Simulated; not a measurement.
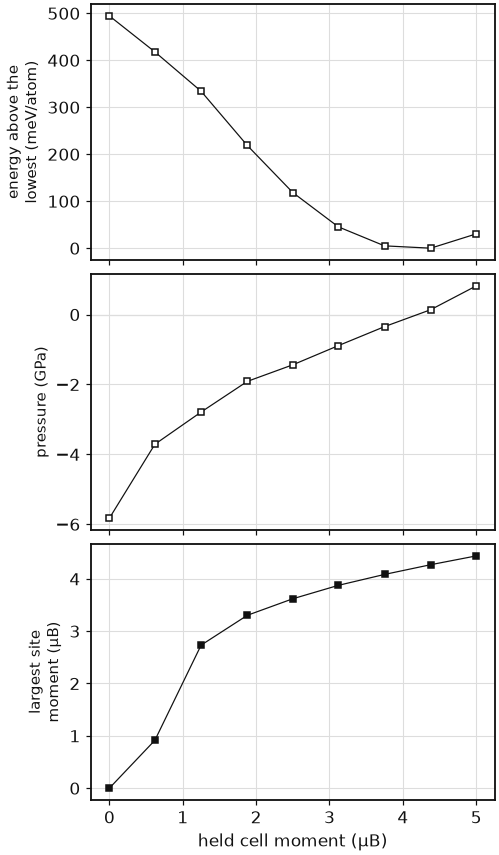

Computed with an electronic-structure code: fixed-spin-moment curve at fixed atoms: the total collinear moment of the cell is held, energies count from the lowest point of the curve, pressure is positive in compression; plane-wave DFT of a periodic cell. Level: PBE, collinear spin.

```tsv
setting	value
cell charge	0 e
exact exchange fraction	0
potentials	PAW default
wave cutoff	420 eV
k mesh	10x10x10
occupation rule	Gaussian
occupation width	0.1 eV
```

Cell as given: a = 4.603 Å, b = 4.603 Å, c = 4.603 Å, α = 90.00°, β = 90.00°, γ = 90.00°; 4 atoms.

**Figure.** Energy above the lowest, pressure and largest site moment against held cell moment for MnSn₃, space group Pm-3m (No. 221) (cell built by us, not taken from a database).

The energy above the lowest is 494 meV/atom at held cell moment 0.00 μB and 30 meV/atom at 5.00 μB; the lowest computed point is at held cell moment 4.38 μB (0 meV/atom), in a single well. The pressure rises from −5.826 GPa at held cell moment 0.00 μB to 0.818 GPa at 5.00 μB, and changes sign near 4.20 μB. The largest site moment rises from 0.000 μB at held cell moment 0.00 μB to 4.438 μB at 5.00 μB.

Note: one run started without moments.

One of the inputs:
```
crystal:
  lattice:
    - [4.6027677977, 0.0, 0.0]
    - [0.0, 4.6027677977, 0.0]
    - [0.0, 0.0, 4.6027677977]
  atoms:
    - { symbol: Sn, position: [0.0, 0.5, 0.5] }
    - { symbol: Sn, position: [0.5, 0.0, 0.5] }
    - { symbol: Sn, position: [0.5, 0.5, 0.0] }
    - { symbol: Mn, position: [0.0, 0.0, 0.0] }
basis:
  ecutwfc: 420
kpoints:
  mp_grid: { grid: [10, 10, 10] }
hamiltonian:
  xc: pbe
scf:
  occupations: { method: gaussian, width: 0.1 }
  lower_state_search: "off"
output:
  forces: true
  stress: true
  eigenvalues: true
magnetization:
  spin_polarized: true
  initial_magnetization: 2.5
  spin_locking: { lock_magnetization: hard }
```

Launched with:
```bash
dft run input.yaml --threads 1 --pin off --max-ram 2560MiB --backend cpu --events-out ev --progress --plain --runs-dir out
```

Timing: 9 timed runs behind this (PBE single point; inputs of 4 atoms) took 33 s to 2 min of wall time each (median 63 s), on one thread of Intel Xeon at 2.5 GHz (Skylake/Cascade Lake). The hosts were shared, so the times are rough. The program was a development build.
